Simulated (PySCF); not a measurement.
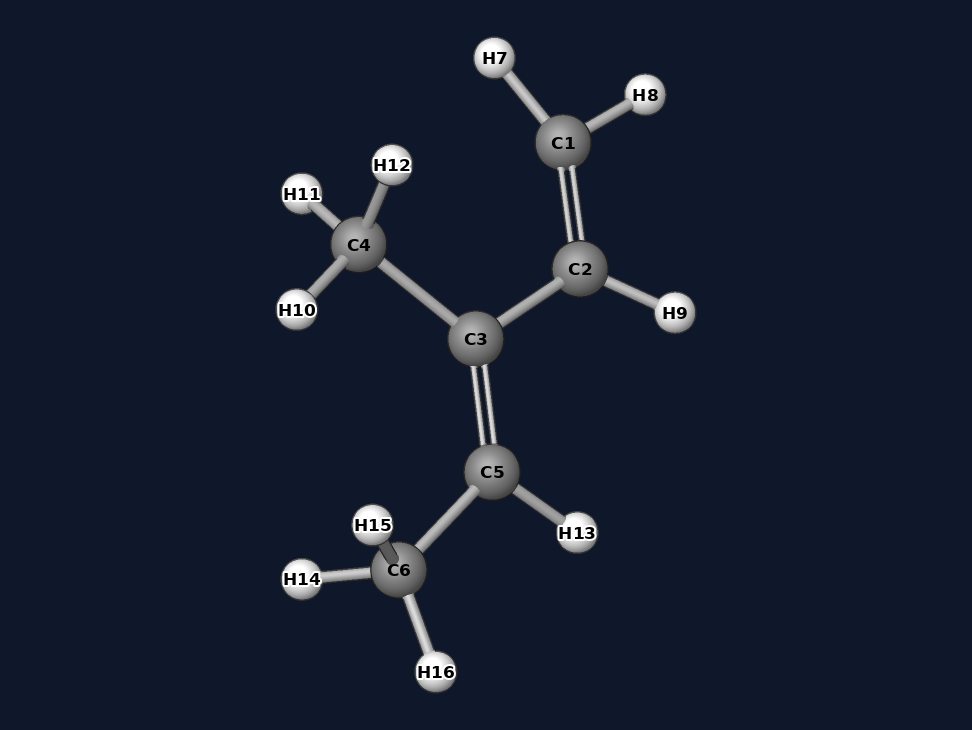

The questions are on isotropic NMR shieldings of the C atoms. Geometry: a frame of a GFN2-xTB molecular-dynamics simulation, not a minimum. Properties computed with GIAO PBE0/pcSseg-1 NMR shielding, non-relativistic, gas phase (PySCF 2.14.0).

Q: Which C atom is the most shielded (lowest chemical shift)?

A: C4 (175.4 ppm).

Q: Which C atom is the least shielded (highest chemical shift)?

A: C2 (37.1 ppm).

Q: How wide is the range of C shifts?

A: 138.3 ppm.

List the isotropic NMR shieldings of the C atoms.

```
atom  σ (ppm)
  C1     67.2
  C2     37.1
  C3     46.6
  C4    175.4
  C5     54.7
  C6    173.3
```

Cost: the PBE0/pcSseg-1 NMR shielding run behind this (16 atoms in its input) took 31 s of wall time on one thread (processor not recorded).
